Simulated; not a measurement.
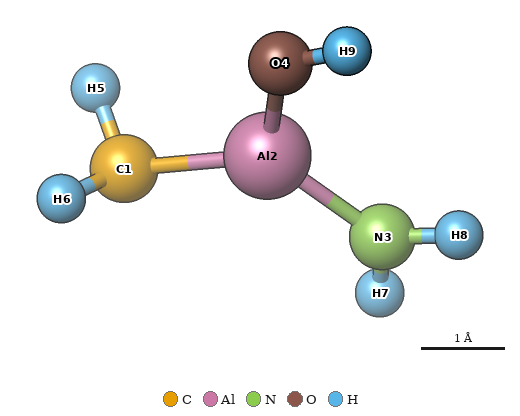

Figure 1. The structure as given in the input (ball-and-stick view, seen at a tilt; atoms are numbered from 1 in the order of the input). Sticks mark near contacts.

## Run report: CH5AlNO, geometry relaxation (part 1 of 2)

System: CH5AlNO, multiplicity 2.
Method: PBE0/def2-SVP, UKS.

Figures and captions count atoms from 1; the log counts them from 0 in places.

## The input
```yaml
crystal:
  periodic: [false, false, false]
  atoms:
    - {symbol: C, position_ang: [-1.256300, 1.059400, -0.079900]}
    - {symbol: Al, position_ang: [0.360100, -0.011800, -0.153900]}
    - {symbol: "N", position_ang: [0.497500, -1.553400, 0.706800]}
    - {symbol: O, position_ang: [1.665800, 0.571500, -1.074400]}
    - {symbol: H, position_ang: [-1.627800, 1.276900, -1.085300]}
    - {symbol: H, position_ang: [-1.064700, 2.023600, 0.399900]}
    - {symbol: H, position_ang: [-0.239800, -1.950800, 1.265800]}
    - {symbol: H, position_ang: [1.301300, -2.159000, 0.719500]}
    - {symbol: H, position_ang: [2.504900, 0.126700, -1.170100]}
basis:
  gaussian:
    orbitals: def2-SVP
magnetization:
  spin_polarized: true
  initial_magnetization: 1
hamiltonian:
  xc: pbe0
relax: {}
```

Launch command:
```bash
dft run in.yaml --threads 1 --pin off --max-ram 3480MiB --events-out events.jsonl --progress --plain --runs-dir runs
```

## Output
```
The last accepted step is kept in runs//last_step.txt (removed where the run ends without a failure and the disk answers)
Functional definition: PBE0
  name "PBE0"
  parameter a = 0.25
  parameter kappa = 0.804
  parameter beta = 0.06672455060314922
  exchange = (1 - a)*pbe_x(kappa = kappa, mu = beta*pi^2/3) + a*exact_x
  correlation = pbe_c(beta = beta)
902 factors; integrals over basis functions are off by at most 3.6e-4 eV
mean field evaluation 1: about -11227.4731 eV, gradient 5.4e1 eV
mean field evaluation 2: about -11216.2220 eV, gradient 7.3e1 eV
mean field evaluation 4: about -11238.9135 eV, gradient 2.7e0 eV
mean field evaluation 8: about -11238.9668 eV, gradient 2.3e-1 eV
mean field evaluation 16: about -11238.9671 eV, gradient 1.2e-4 eV
mean field -11238.96706294 eV, -413.0244215176 hartree, gradient 4.0e-5 eV, S^2 0.753591; 0 other end points of the search recorded, 0 dependent functions left out
the calculation of the forces begins
reference -11238.96709114 eV, -413.0244225540 hartree; 20, 19 occupied and 65, 66 virtual orbitals, 902 factors
relax step   1: F+E_penalty+E_count = -11238.96706294 eV  Δ(F+E_penalty+E_count) = +0.000e0 eV  max|allowed force component| = 1.389e0 eV/Å  Δτ_max = 0.0000 Å  (29 SCF iters, accepted)
these checks for a lower state are left out or cut short: starts, cluster_reference, orbital_swaps, neighbouring_geometries, increment
902 factors; integrals over basis functions are off by at most 3.9e-4 eV
mean field -11239.16026829 eV, -413.0315216834 hartree, gradient 1.7e-5 eV, S^2 0.754268; 0 other end points of the search recorded, 0 dependent functions left out
[... from here on the field's lines of each further geometry are left out, up to the last ...]
relax step   2: F+E_penalty+E_count = -11239.16026829 eV  Δ(F+E_penalty+E_count) = -1.932e-1 eV  max|allowed force component| = 1.705e0 eV/Å  Δτ_max = 0.1940 Å  (31 SCF iters, accepted)
relax step   3: F+E_penalty+E_count = -11239.25691601 eV  Δ(F+E_penalty+E_count) = -9.665e-2 eV  max|allowed force component| = 8.325e-1 eV/Å  Δτ_max = 0.1204 Å  (31 SCF iters, accepted)
relax step   4: F+E_penalty+E_count = -11239.27720802 eV  Δ(F+E_penalty+E_count) = -2.029e-2 eV  max|allowed force component| = 4.360e-1 eV/Å  Δτ_max = 0.1044 Å  (32 SCF iters, accepted)
relax step   5: F+E_penalty+E_count = -11239.29178824 eV  Δ(F+E_penalty+E_count) = -1.458e-2 eV  max|allowed force component| = 2.118e-1 eV/Å  Δτ_max = 0.0808 Å  (31 SCF iters, accepted)
relax step   6: F+E_penalty+E_count = -11239.30994398 eV  Δ(F+E_penalty+E_count) = -1.816e-2 eV  max|allowed force component| = 1.244e-1 eV/Å  Δτ_max = 0.1999 Å  (31 SCF iters, accepted)
relax step   7: F+E_penalty+E_count = -11239.30546174 eV  Δ(F+E_penalty+E_count) = +4.482e-3 eV  max|allowed force component| = 8.261e-1 eV/Å  Δτ_max = 0.1965 Å  (30 SCF iters, rejected (line search))
relax step   8: F+E_penalty+E_count = -11239.32012094 eV  Δ(F+E_penalty+E_count) = -1.018e-2 eV  max|allowed force component| = 1.038e-1 eV/Å  Δτ_max = 0.0982 Å  (30 SCF iters, accepted)
relax step   9: F+E_penalty+E_count = -11239.33012679 eV  Δ(F+E_penalty+E_count) = -1.001e-2 eV  max|allowed force component| = 1.911e-1 eV/Å  Δτ_max = 0.0998 Å  (30 SCF iters, accepted)
relax step  10: F+E_penalty+E_count = -11239.34142058 eV  Δ(F+E_penalty+E_count) = -1.129e-2 eV  max|allowed force component| = 4.191e-1 eV/Å  Δτ_max = 0.1481 Å  (31 SCF iters, accepted)
relax step  11: F+E_penalty+E_count = -11239.36503074 eV  Δ(F+E_penalty+E_count) = -2.361e-2 eV  max|allowed force component| = 1.157e-1 eV/Å  Δτ_max = 0.2000 Å  (31 SCF iters, accepted)
relax step  12: F+E_penalty+E_count = -11239.37571512 eV  Δ(F+E_penalty+E_count) = -1.068e-2 eV  max|allowed force component| = 1.799e-1 eV/Å  Δτ_max = 0.2000 Å  (30 SCF iters, accepted)
relax step  13: F+E_penalty+E_count = -11239.37579123 eV  Δ(F+E_penalty+E_count) = -7.611e-5 eV  max|allowed force component| = 4.035e-1 eV/Å  Δτ_max = 0.0311 Å  (32 SCF iters, accepted)
relax step  14: F+E_penalty+E_count = -11239.38167828 eV  Δ(F+E_penalty+E_count) = -5.887e-3 eV  max|allowed force component| = 1.228e-2 eV/Å  Δτ_max = 0.0909 Å  (31 SCF iters, accepted)
relax step  15: F+E_penalty+E_count = -11239.38240674 eV  Δ(F+E_penalty+E_count) = -7.285e-4 eV  max|allowed force component| = 1.352e-2 eV/Å  Δτ_max = 0.0446 Å  (31 SCF iters, accepted)
relax step  16: F+E_penalty+E_count = -11239.38255449 eV  Δ(F+E_penalty+E_count) = -1.477e-4 eV  max|allowed force component| = 2.567e-2 eV/Å  Δτ_max = 0.0312 Å  (32 SCF iters, accepted)
relax step  17: F+E_penalty+E_count = -11239.38252574 eV  Δ(F+E_penalty+E_count) = +2.875e-5 eV  max|allowed force component| = 2.063e-2 eV/Å  Δτ_max = 0.0152 Å  (27 SCF iters, rejected (line search))
the calculation of the forces begins
reference -11239.38267146 eV, -413.0396948490 hartree; 20, 19 occupied and 65, 66 virtual orbitals, 902 factors
relax step  18: F+E_penalty+E_count = -11239.38264292 eV  Δ(F+E_penalty+E_count) = -8.843e-5 eV  max|allowed force component| = 8.764e-4 eV/Å  Δτ_max = 0.0053 Å  (28 SCF iters, accepted)
```

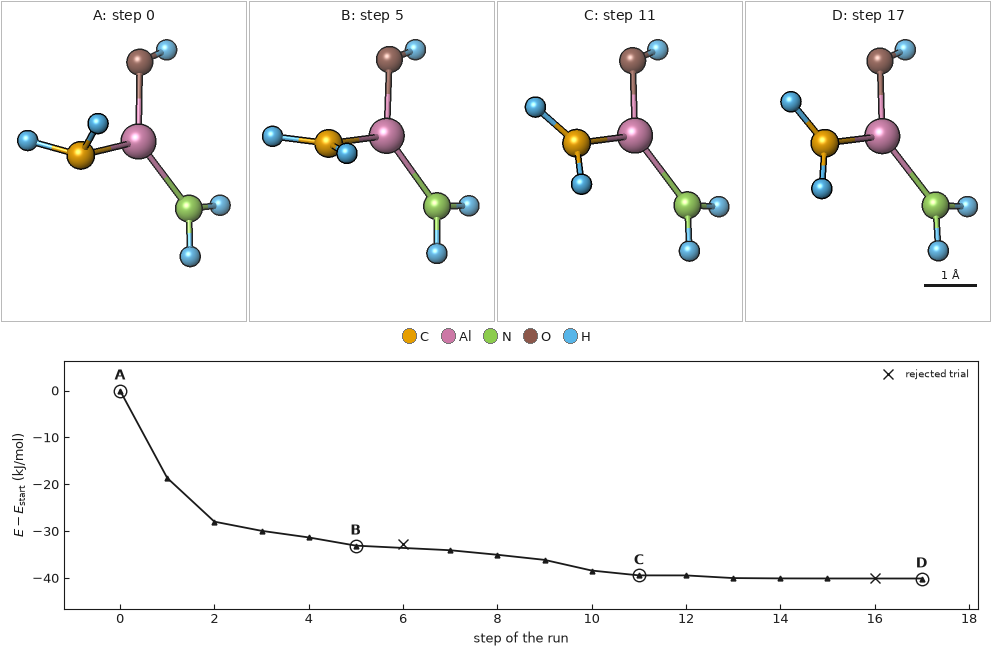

Figure 2. Frames of the relaxation (ball-and-stick view, seen at a tilt) above the curves, on which the letters mark them (the first geometry is step 0 here and step 1 in the log).

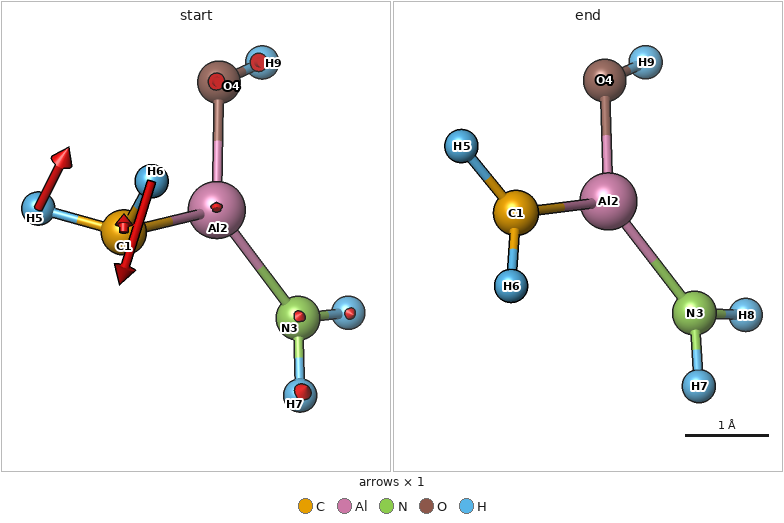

Figure 3. Before (left) and after (right) the relaxation, at one scale (ball-and-stick view, seen at a tilt). The red arrows give the displacements, at true length. The largest move after the best rigid fit is that of H6, 1.35 Å. By element the largest moves are H 1.35 Å, O 0.25 Å, C 0.25 Å, N 0.14 Å, Al 0.13 Å. Among the contacts that change: C1–Al2 1.941 → 1.921 Å, N3–H7 1.007 → 1.014 Å, Al2–O4 1.701 → 1.707 Å, C1–H5 1.094 → 1.098 Å. Among the angles that change: Al2–C1–H6 110.9° → 124.7°, Al2–C1–H5 111.0° → 123.2°, H5–C1–H6 106.7° → 112.1°. The energy falls by 40.1 kJ/mol in 17 geometry steps. Largest force component: 1.4 eV/Å at the start, 0.00088 eV/Å at the end. The line search rejected the trial steps at points 6, 16 (counted from 0) and went back. (Atoms are counted from 1 in the order of the input.)

```
902 factors; integrals over basis functions are off by at most 5.0e-4 eV
mean field -11239.38264292 eV, -413.0396938000 hartree, gradient 1.3e-5 eV, S^2 0.753636; 1 other end points of the search recorded, 0 dependent functions left out
the calculation of the forces begins
reference -11239.38267146 eV, -413.0396948490 hartree; 20, 19 occupied and 65, 66 virtual orbitals, 902 factors
Total energy: -11239.38267146 eV, -413.0396948490 hartree
Atom 0 at    -1.077230     1.167344    -0.216082 Å, force     0.000865    -0.000331    -0.000418 eV/Å
Atom 1 at     0.451657     0.004351    -0.241492 Å, force    -0.000633     0.000876    -0.000467 eV/Å
Atom 2 at     0.536081    -1.412894     0.823779 Å, force    -0.000748     0.000321     0.000213 eV/Å
Atom 3 at     1.717433     0.384245    -1.321307 Å, force     0.000372    -0.000116    -0.000138 eV/Å
Atom 4 at    -1.171875     2.051247    -0.860485 Å, force     0.000451     0.000260     0.000200 eV/Å
Atom 5 at    -1.952737     1.035061     0.433592 Å, force    -0.000745    -0.000472     0.000305 eV/Å
Atom 6 at    -0.194200    -1.672026     1.477521 Å, force     0.000192    -0.000674     0.000572 eV/Å
Atom 7 at     1.295268    -2.081261     0.882556 Å, force     0.000145     0.000071     0.000065 eV/Å
Atom 8 at     2.536604    -0.092968    -1.449682 Å, force     0.000103     0.000065    -0.000333 eV/Å
Dipole moment:     0.090487    -0.346037     0.216933 e Å
```

## Trajectory as extended XYZ (Å, eV, eV/Å), 18 frames, from step=1 to step=18
```
9
Properties=species:S:1:pos:R:3:forces:R:3 step=1 energy=-11238.96706
C    -1.2563    1.0594   -0.0799    1.3894   0.2511  -0.6639
Al    0.3601   -0.0118   -0.1539   -0.4562  -0.4540   0.4239
N     0.4975   -1.5534    0.7068    0.0837   0.2463  -0.1783
O     1.6658    0.5715   -1.0744   -0.0348   0.1855  -0.0967
H    -1.6278    1.2769   -1.0853   -0.7024  -0.0808  -0.1361
H    -1.0647    2.0236    0.3999   -0.4642   0.2342   0.5028
H    -0.2398   -1.9508    1.2658   -0.2427  -0.1133   0.1716
H     1.3013   -2.1590    0.7195    0.2453  -0.2244   0.0289
H     2.5049    0.1267   -1.1701    0.1820  -0.0446  -0.0522
9
Properties=species:S:1:pos:R:3:forces:R:3 step=2 energy=-11239.16027
C    -1.1388    1.1252   -0.1579   -0.7218   1.7050  -0.5174
Al    0.4232   -0.0258   -0.1715   -0.3152   0.0879   0.0882
N     0.5146   -1.5636    0.7071   -0.0411   0.0912  -0.0354
O     1.7460    0.5334   -1.0890    0.0989  -0.0222  -0.0354
H    -1.8145    1.2982   -1.0683    0.7618  -0.4809   1.0756
H    -1.2308    2.0709    0.4883    0.1475  -1.3341  -0.5685
H    -0.2462   -1.9377    1.2616   -0.0236  -0.0230   0.0240
H     1.3052   -2.1950    0.7381    0.0260  -0.0305   0.0067
H     2.5823    0.0774   -1.1802    0.0674   0.0066  -0.0379
9
Properties=species:S:1:pos:R:3:forces:R:3 step=3 energy=-11239.25692
C    -1.0805    1.1822   -0.2044   -0.8325   0.7152   0.0363
Al    0.4566    0.0082   -0.1963   -0.1434   0.1417  -0.0316
N     0.4952   -1.5249    0.6952   -0.0250   0.0317  -0.0017
O     1.8072    0.5192   -1.1073    0.0849  -0.0759   0.0085
H    -1.8675    1.2218   -1.0100    0.6626  -0.1189   0.5801
H    -1.2892    1.9905    0.5563    0.2488  -0.7220  -0.5711
H    -0.2824   -1.8756    1.2435    0.0134  -0.0036  -0.0023
H     1.2686   -2.1784    0.7398   -0.0127   0.0025   0.0054
H     2.6329    0.0402   -1.1884    0.0039   0.0292  -0.0237
9
Properties=species:S:1:pos:R:3:forces:R:3 step=4 energy=-11239.27721
C    -1.0944    1.2038   -0.2083   -0.4360   0.3033   0.0387
Al    0.4256    0.0400   -0.2017    0.2670  -0.1429  -0.0241
N     0.5128   -1.4878    0.6854   -0.2617  -0.1545   0.2085
O     1.8105    0.4683   -1.0935    0.0876   0.1887  -0.1719
H    -1.8268    1.2762   -1.0323    0.1790  -0.0466   0.1073
H    -1.3527    1.9175    0.5955    0.0979  -0.1787  -0.1218
H    -0.2490   -1.8655    1.2403    0.0593  -0.0026  -0.0191
H     1.3002   -2.1257    0.7151   -0.0060   0.0385  -0.0149
H     2.6148   -0.0436   -1.1720    0.0127  -0.0052  -0.0029
```

The run behind this (9 atoms in its input) took 1.7 min (wall time) on one thread of Arm Neoverse V2. The host was shared with other jobs. The program was a development build.
